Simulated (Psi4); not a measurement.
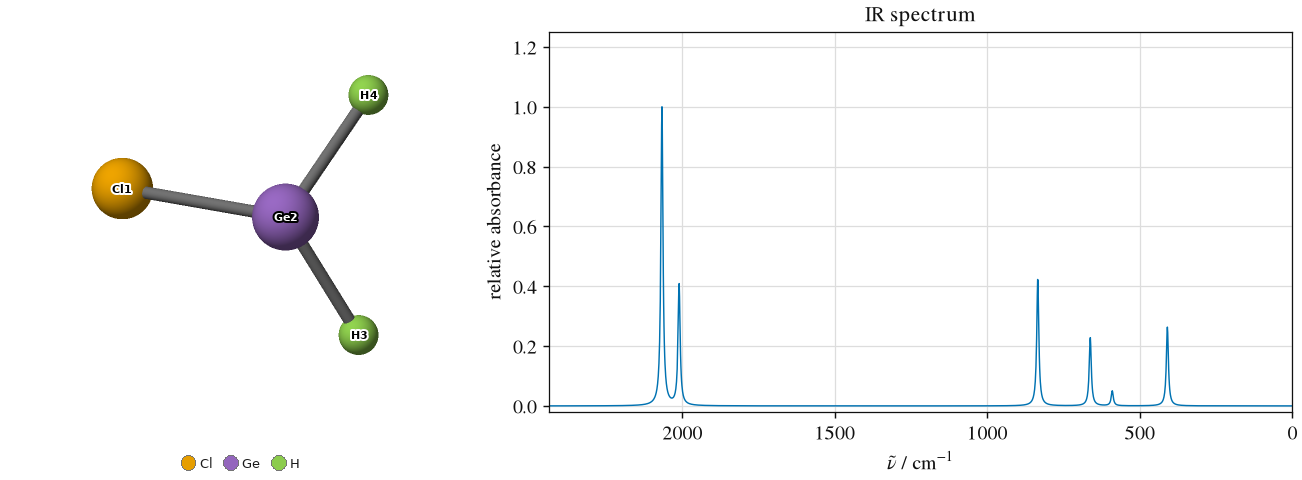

Infrared spectrum of GeH₂Cl, SMILES [Cl][GeH2], doublet. Unscaled harmonic wavenumbers and double-harmonic intensities, B3LYP/def2-SVP (dispersion D3(BJ)) with Psi4 1.11, at a geometry relaxed at this level, isolated molecule. Lorentzian lines of 8 cm⁻¹ full width. Close modes add up in the curve.

Question: Which lines are the most intense?

Answer: 2065.8 cm⁻¹ (160.4 km/mol), 833.5 cm⁻¹ (68.9 km/mol) and 2009.5 cm⁻¹ (65.4 km/mol).

Question: List the modes.

Answer:
| cm⁻¹ | km/mol |
| --- | --- |
| 408.7 | 42.3 |
| 589.4 | 8.0 |
| 661.5 | 36.8 |
| 833.5 | 68.9 |
| 2009.5 | 65.4 |
| 2065.8 | 160.4 |

Caveats: double-zeta basis.

Run time: the Psi4 run behind this (4 atoms in its input) needed 3.5 min (wall time) on one thread of Intel Xeon at 2.5 GHz (Skylake/Cascade Lake). The host was shared with other jobs.
